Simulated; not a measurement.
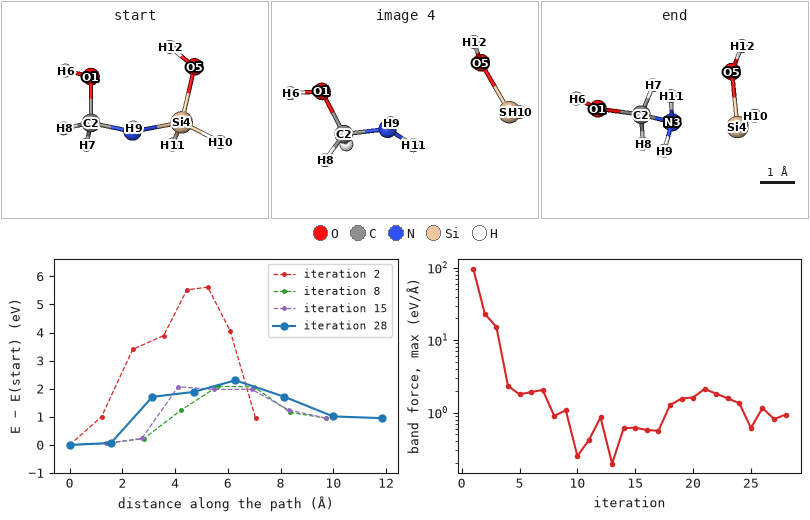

A nudged-elastic-band calculation for CH7NO2Si. Images are numbered from 0 (start) to 7 (end). The plot follows the band through its iterations. A ball-and-stick model, seen at a tilt.

These are results of UKS PBE0/6-31G, not measurements. Settings: 6 movable images; no climbing image; force threshold 0.05 eV/Å; iteration limit 28; starting path through a guess of the saddle point.

Q: Judge this run.

A: The result isn't final. The band hadn't converged when the run stopped after 28 iterations. The largest component of the band force went from 97 to 0.94 eV/Å. The barrier read from it is provisional, though the highest image hardly moved in the last two iterations. The first iteration put the highest image at 17.84 eV. The highest point, image 4, lies 2.30 eV above the start and 1.35 eV above the end; the end is at +0.95 eV relative to the start.

Cost: 25 min on 1 thread of Arm Neoverse N1, with other jobs on the host, peak memory 0.21 GiB.
